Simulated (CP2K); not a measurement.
# C3H6BF (SMILES CC1BC1F), step by step, part 2 of 3

CP2K 2026.2. The steps go on from the part before.

## (3) A structure relaxation at GFN0-xTB (run 2)

Input file molecule.xyz:

```xyz
11

C     -1.242060     0.130430     0.699760
C     -0.015900     0.463080    -0.128710
B      1.470530     0.269490     0.228120
C      0.759130    -0.669680    -0.775600
F      0.992410    -0.605440    -2.137750
H     -1.581649    -0.880666     0.482545
H     -2.052259     0.820212     0.473693
H     -1.018355     0.196884     1.763297
H     -0.203790     1.305040    -0.794100
H      2.445950     0.643510     0.713830
H      0.442460    -1.681060    -0.533610
```

Input file molecule.inp:

```
&GLOBAL
    PROJECT_NAME molecule
    RUN_TYPE GEO_OPT
    PRINT_LEVEL LOW
&END GLOBAL

&FORCE_EVAL
    METHOD Quickstep
    &DFT
        CHARGE 0
        MULTIPLICITY 1
        &QS
            METHOD XTB
            EPS_DEFAULT 1.0E-10
            &XTB
                GFN_TYPE 0
                CHECK_ATOMIC_CHARGES F
            &END XTB
        &END QS
        # no periodic images
        &POISSON
            PERIODIC NONE
            POISSON_SOLVER ANALYTIC
        &END POISSON
        &SCF
            SCF_GUESS ATOMIC
            EPS_SCF 1.0E-06
            MAX_SCF 150
            ADDED_MOS 2
            &DIAGONALIZATION
                ALGORITHM STANDARD
            &END DIAGONALIZATION
            &MIXING
                METHOD DIRECT_P_MIXING
                ALPHA 0.4
            &END MIXING
            &SMEAR ON
                METHOD FERMI_DIRAC
                ELECTRONIC_TEMPERATURE [K] 300
            &END SMEAR
        &END SCF
        &PRINT
            &MOMENTS
                PERIODIC F
                REFERENCE COM
                MAX_MOMENT 1
            &END MOMENTS
            &MULLIKEN OFF
            &END MULLIKEN
            &HIRSHFELD OFF
            &END HIRSHFELD
        &END PRINT
    &END DFT
    # atoms, cell and kinds
    &SUBSYS
        &CELL
            ABC [angstrom] 12.5 11 11.9
            PERIODIC NONE
        &END CELL
        &TOPOLOGY
            COORD_FILE_NAME molecule.xyz
            COORD_FILE_FORMAT XYZ
            &CENTER_COORDINATES
            &END CENTER_COORDINATES
        &END TOPOLOGY
    &END SUBSYS
&END FORCE_EVAL

&MOTION
    &GEO_OPT
        OPTIMIZER BFGS
        MAX_ITER 100
        MAX_FORCE 4.5E-04
        RMS_FORCE 3.0E-04
    &END GEO_OPT
    # extra output
    &PRINT
        &TRAJECTORY
            &EACH
                GEO_OPT 1
            &END EACH
        &END TRAJECTORY
        &FORCES ON
            &EACH
                GEO_OPT 1
            &END EACH
        &END FORCES
        &RESTART OFF
        &END RESTART
        &RESTART_HISTORY OFF
        &END RESTART_HISTORY
    &END PRINT
&END MOTION
```

Started as:

```
$ OMP_NUM_THREADS=1 cp2k.psmp -i molecule.inp -o molecule.out
```

Log:

```text
CP2K| version string:                                       CP2K version 2026.2
 CP2K| Input file name                                              molecule.inp

 GLOBAL| Basis set file name                                           BASIS_SET
 GLOBAL| Potential file name                                           POTENTIAL
 GLOBAL| Coordinate file name                                       molecule.xyz
 GLOBAL| Method name                                                        CP2K
 GLOBAL| Project name                                                   molecule
 GLOBAL| Run type                                                        GEO_OPT
 GLOBAL| FFT library                                                       FFTW3
 GLOBAL| Diagonalization library                                       ScaLAPACK
 GLOBAL| Global print level                                                  LOW
 GLOBAL| Total number of message passing processes                             1
 GLOBAL| Number of threads for this process                                    1
 GLOBAL| CPU model name                                                  UNKNOWN

 GENERATE|  Preliminary Number of Bonds generated:                             0
 GENERATE|  Achieved consistency in connectivity generation.

 TOTAL NUMBERS AND MAXIMUM NUMBERS

  Total number of            - Atomic kinds:                                   4
                             - Atoms:                                         11
                             - Shell sets:                                    22
                             - Shells:                                        22
                             - Primitive Cartesian functions:                156
                             - Cartesian basis functions:                     32
                             - Spherical basis functions:                     32

  Maximum angular momentum of the orbital basis functions:                     1
                        added MOs                                         2    0
                        --------------------------------------------------------
                        Smear method:                                FERMI_DIRAC
                        Electronic temperature [K]:                        300.0
                        Electronic temperature [a.u.]:                  9.50E-04
                        Accuracy threshold:                             1.00E-10
                        --------------------------------------------------------
                        No outer SCF

 BFGS| Use rational function optimization for step estimation:                NO
 BFGS| Use model Hessian for initial guess:                                  YES
 BFGS| Restart Hessian:                                                       NO
 BFGS| Trust radius:                                                       0.472

 *******************************************************************************
 ***                     STARTING GEOMETRY OPTIMIZATION                      ***
 ***                                   BFGS                                  ***
 *******************************************************************************
 EEQ| Molecular solver time[s]                                             0.000

 Extrapolation method: initial_guess

 Number of electrons:                                                         28
 Number of occupied orbitals:                                                 14
 Number of molecular orbitals:                                                16

 Number of orbital functions:                                                 32
 Number of independent orbital functions:                                     32

 Diagonalization                       Time:      0.00            -14.7957831200
  Core Hamiltonian energy:                                    -14.90516734318400
  Repulsive potential energy:                                   0.14810141267571
  SRB Correction energy:                                       -0.03707180838852
  Charge equilibration energy:                                 -0.03635948368681
  Dispersion energy:                                           -0.00235770577442
  Electronic entropic energy:                                  -0.00000000000000
  Fermi energy:                                                -0.29289565994288

  Total energy:                                               -14.79578311996952

 TB_DIPOLE| Dipole type                                             non-periodic
 TB_DIPOLE| Ref. Point [Bohr]      12.14269663      10.50966012      10.58611249
 TB_DIPOLE| Moment [a.u.]           0.63411697       0.26465263       1.32855443
 TB_DIPOLE| Moment [Debye]          1.61176442       0.67267982       3.37684822
 TB_DIPOLE| Derivative [a.u.]       0.00000000       0.00000000       0.00000000
 EEQ| Molecular solver time[s]                                             0.000
 EEQ| Molecular solver time[s]                                             0.000

 ENERGY| Total FORCE_EVAL ( QS ) energy [hartree]            -14.795783119969519

 OPT| **************************************************************************
 OPT| Step number                                                              0
 OPT| Optimization method                                                   BFGS
 OPT| Total energy [hartree]                                      -14.7957831200
 OPT| Used time [s]                                                        0.012
 OPT| **************************************************************************
 OPT| Estimated peak process memory [MiB]                                    140

[... 26 lines left out ...]
 TB_DIPOLE| Ref. Point [Bohr]      12.14198335      10.51384330      10.58447903
[... 61 lines left out ...]
  Total energy:                                               -14.79661675545042
[... 61 lines left out ...]
  Electronic entropic energy:                                  -0.00000000000000
[... 62 lines left out ...]
  Charge equilibration energy:                                 -0.03638930607164
[... 62 lines left out ...]
  Repulsive potential energy:                                   0.14930732816628
[... 44 lines left out ...]
 OPT| RMS gradient is converged                                               NO
[... 60 lines left out ...]
 OPT| Maximum gradient is converged                                           NO
[... 60 lines left out ...]
 OPT| RMS step size is converged                                              NO
[... 60 lines left out ...]
 OPT| Maximum step size is converged                                          NO
[... 53 lines left out ...]
 OPT| Total energy [hartree]                                      -14.7968180994
[... 54 lines left out ...]
 TB_DIPOLE| Moment [Debye]          1.81581779       0.61828994       3.04348776
[... 62 lines left out ...]
 TB_DIPOLE| Ref. Point [Bohr]      12.13806082      10.53230427      10.55988119
[... 61 lines left out ...]
  Total energy:                                               -14.79683050564482
[... 61 lines left out ...]
  Electronic entropic energy:                                  -0.00000000000000
[... 62 lines left out ...]
  Charge equilibration energy:                                 -0.03634204542583
[... 62 lines left out ...]
  Repulsive potential energy:                                   0.14946652336708
[... 44 lines left out ...]
 OPT| RMS gradient is converged                                              YES
[... 60 lines left out ...]
 OPT| Maximum gradient is converged                                          YES
[... 60 lines left out ...]
 OPT| RMS step size is converged                                              NO
[... 60 lines left out ...]
 OPT| Maximum step size is converged                                          NO
[... 53 lines left out ...]
 OPT| Total energy [hartree]                                      -14.7968603297
[... 54 lines left out ...]
 TB_DIPOLE| Moment [Debye]          1.74007397       0.70343308       3.05568743
[... 71 lines left out ...]
 OPT| RMS step size is converged                                              NO
[... 60 lines left out ...]
 OPT| Maximum step size is converged                                          NO
[... 53 lines left out ...]
 OPT| Total energy [hartree]                                      -14.7978517093
[... 54 lines left out ...]
 TB_DIPOLE| Moment [Debye]          1.73859341       1.10321409       2.99498524
[... 62 lines left out ...]
 TB_DIPOLE| Ref. Point [Bohr]      12.17856324      10.44233713      10.61430997
[... 61 lines left out ...]
  Total energy:                                               -14.79806881155217
[... 61 lines left out ...]
  Electronic entropic energy:                                  -0.00000000000000
[... 62 lines left out ...]
  Charge equilibration energy:                                 -0.03622904094914
[... 62 lines left out ...]
  Repulsive potential energy:                                   0.14658150143946
[... 44 lines left out ...]
 OPT| RMS gradient is converged                                               NO
[... 60 lines left out ...]
 OPT| Maximum gradient is converged                                           NO
[... 60 lines left out ...]
 OPT| RMS step size is converged                                              NO
[... 60 lines left out ...]
 OPT| Maximum step size is converged                                          NO
[... 53 lines left out ...]
 OPT| Total energy [hartree]                                      -14.7987350690
[... 54 lines left out ...]
 TB_DIPOLE| Moment [Debye]          1.51222177       1.53560209       2.96240820
[... 62 lines left out ...]
 TB_DIPOLE| Ref. Point [Bohr]      12.20666332      10.40743167      10.65479586
[... 61 lines left out ...]
  Total energy:                                               -14.79877331848374
[... 61 lines left out ...]
  Electronic entropic energy:                                  -0.00000000000000
[... 62 lines left out ...]
  Charge equilibration energy:                                 -0.03642684926490
[... 62 lines left out ...]
  Repulsive potential energy:                                   0.15015718633714
[... 44 lines left out ...]
 OPT| RMS gradient is converged                                              YES
[... 18 lines left out ...]
  Core Hamiltonian energy:                                    -14.91011201122892
  Repulsive potential energy:                                   0.15012967561546
  SRB Correction energy:                                       -0.03669581377799
  Charge equilibration energy:                                 -0.03642862107702
  Dispersion energy:                                           -0.00236833623340
  Electronic entropic energy:                                  -0.00000000000000
  Fermi energy:                                                -0.29245125702287

  Total energy:                                               -14.79877929292387

 TB_DIPOLE| Dipole type                                             non-periodic
 TB_DIPOLE| Ref. Point [Bohr]      12.20778136      10.39878363      10.65859261
 TB_DIPOLE| Moment [a.u.]           0.59736558       0.60597890       1.15683572
 TB_DIPOLE| Moment [Debye]          1.51835171       1.54024459       2.94038282
 TB_DIPOLE| Derivative [a.u.]       0.00000000       0.00000000       0.00000000
 EEQ| Molecular solver time[s]                                             0.000
 EEQ| Molecular solver time[s]                                             0.000

 ENERGY| Total FORCE_EVAL ( QS ) energy [hartree]            -14.798779292923873

 OPT| **************************************************************************
 OPT| Step number                                                             56
 OPT| Optimization method                                                   BFGS
 OPT| Total energy [hartree]                                      -14.7987792929
 OPT| Effective energy change [hartree]                            -0.0000004807
 OPT| Predicted energy change [hartree]                            -0.0000003588
 OPT| Scaling factor                                                0.9597597449
 OPT| Step size                                                     0.0026230351
 OPT| Trust radius                                                  0.4724315332
 OPT| Decrease in energy                                                     YES
 OPT| Used time [s]                                                        0.014
 OPT|
 OPT| Maximum step size                                             0.0026230351
 OPT| Convergence limit for maximum step size                       0.0030000000
 OPT| Maximum step size is converged                                         YES
 OPT|
 OPT| RMS step size                                                 0.0011958212
 OPT| Convergence limit for RMS step size                           0.0015000000
 OPT| RMS step size is converged                                             YES
 OPT|
 OPT| Maximum gradient                                              0.0001225836
 OPT| Convergence limit for maximum gradient                        0.0004500000
 OPT| Maximum gradient is converged                                          YES
 OPT|
 OPT| RMS gradient                                                  0.0000568193
 OPT| Convergence limit for RMS gradient                            0.0003000000
 OPT| RMS gradient is converged                                              YES
 OPT| **************************************************************************
 OPT| Estimated peak process memory after this step [MiB]                    141

 *******************************************************************************
 ***                    GEOMETRY OPTIMIZATION COMPLETED                      ***
 *******************************************************************************

 write_final_structure: Optimization converged, writing XYZ file gladly:
  molecule-FINAL-1_56.xyz

 write_final_structure: Optimization converged, writing CIF file gladly:
  molecule-FINAL-1_56.cif

 write_final_structure: Done!

                    Reevaluating energy at the minimum
 EEQ| Molecular solver time[s]                                             0.000

 Extrapolation method: ASPC

 Number of electrons:                                                         28
 Number of occupied orbitals:                                                 14
 Number of molecular orbitals:                                                16

 Number of orbital functions:                                                 32
 Number of independent orbital functions:                                     32

 Diagonalization                       Time:      0.00            -14.7987792929
  Core Hamiltonian energy:                                    -14.91011201122892
  Repulsive potential energy:                                   0.15012967561546
  SRB Correction energy:                                       -0.03669581377799
  Charge equilibration energy:                                 -0.03642862107702
  Dispersion energy:                                           -0.00236833623340
  Electronic entropic energy:                                  -0.00000000000000
  Fermi energy:                                                -0.29245125702287

  Total energy:                                               -14.79877929292387

 TB_DIPOLE| Dipole type                                             non-periodic
 TB_DIPOLE| Ref. Point [Bohr]      12.20778136      10.39878363      10.65859261
 TB_DIPOLE| Moment [a.u.]           0.59736558       0.60597890       1.15683572
 TB_DIPOLE| Moment [Debye]          1.51835171       1.54024459       2.94038282
 TB_DIPOLE| Derivative [a.u.]       0.00000000       0.00000000       0.00000000

 ENERGY| Total FORCE_EVAL ( QS ) energy [hartree]            -14.798779292923873

 MEMORY| Estimated peak process memory [MiB]                                 141

 -------------------------------------------------------------------------------
 -                                                                             -
 -                                T I M I N G                                  -
 -                                                                             -
 -------------------------------------------------------------------------------
 SUBROUTINE                       CALLS  ASD         SELF TIME        TOTAL TIME
                                MAXIMUM       AVERAGE  MAXIMUM  AVERAGE  MAXIMUM
 CP2K                                 1  1.0    0.003    0.003    0.815    0.815
 cp_geo_opt                           1  2.0    0.000    0.000    0.797    0.797
 geoopt_bfgs                          1  3.0    0.013    0.013    0.797    0.797
 cp_eval_at                          58  4.0    0.009    0.009    0.738    0.738
 qs_forces                           57  5.0    0.005    0.005    0.718    0.718
 qs_energies                         58  6.0    0.004    0.004    0.577    0.577
 init_scf_run                        58  7.0    0.001    0.001    0.275    0.275
 scf_env_initial_rho_setup           58  8.0    0.001    0.001    0.260    0.260
 wfi_extrapolate                     58  9.0    0.004    0.004    0.258    0.258
 build_gfn0_xtb_matrices            115  7.0    0.205    0.205    0.247    0.247
 dbcsr_multiply_generic             448 11.9    0.014    0.014    0.212    0.212
 cp_dbcsr_sm_fm_multiply            275 10.4    0.004    0.004    0.175    0.175
 cp_dbcsr_plus_fm_fm_t              173 10.0    0.002    0.002    0.144    0.144
 qs_energies_init_hamiltonians       58  7.0    0.000    0.000    0.136    0.136
 cp_dbcsr_sm_fm_multiply_core       275 11.4    0.001    0.001    0.105    0.105
 -------------------------------------------------------------------------------

 -------------------------------------------------------------------------------
```

Run time: 1.2 s. Hardware: 1 thread of Arm Neoverse N1, shared host; peak memory 0.14 GiB.

Step by step:

| step | energy from the first frame kept (eV) | largest force (eV/Å) |
| --- | --- | --- |
| 1 | 0.0000 | 0.3170 |
| 4 | -0.0062 | 0.0712 |
| 7 | -0.0088 | 0.0646 |
| 10 | -0.0102 | 0.0333 |
| 13 | -0.0104 | 0.0280 |
| 16 | -0.0107 | 0.0181 |
| 19 | -0.0112 | 0.0608 |
| 22 | -0.0134 | 0.0827 |
| 25 | -0.0184 | 0.0656 |
| 28 | -0.0237 | 0.0346 |
| 31 | -0.0279 | 0.0632 |
| 34 | -0.0315 | 0.0992 |
| 37 | -0.0354 | 0.1331 |
| 40 | -0.0402 | 0.1578 |
| 43 | -0.0462 | 0.1852 |
| 46 | -0.0528 | 0.1870 |
| 49 | -0.0622 | 0.1300 |
| 52 | -0.0632 | 0.0365 |
| 55 | -0.0634 | 0.0164 |
| 57 | -0.0634 | 0.0089 |

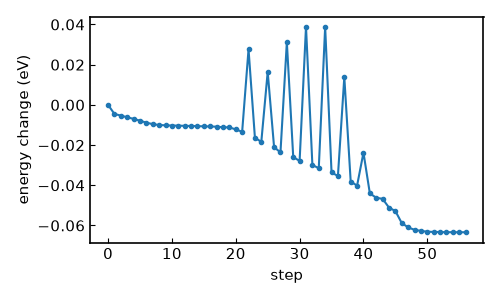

Energy along the run.

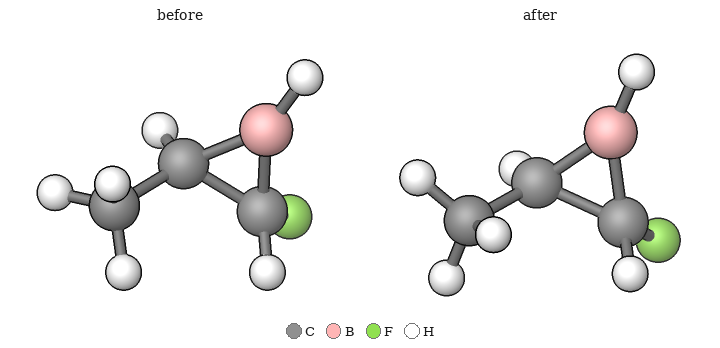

Before and after, at one scale.

After the run. Bond lengths: C1–C2 1.514 Å, C2–B3 1.542 Å, C2–C4 1.537 Å, B3–C4 1.536 Å, C4–F5 1.370 Å, C1–H6 1.093 Å, C1–H7 1.092 Å, C1–H8 1.091 Å, C2–H9 1.083 Å, B3–H10 1.148 Å, C4–H11 1.082 Å. Some angles: C1–C2–B3 125.2°, C1–C2–C4 117.3°, B3–C2–C4 59.8°, C2–B3–C4 59.9°, C2–C4–B3 60.3°, C2–C4–F5 114.8°, B3–C4–F5 121.3°, C1–C2–H9 113.2°, B3–C2–H9 116.5°, C4–C2–H9 113.8°.

[end of part 2 of 3]
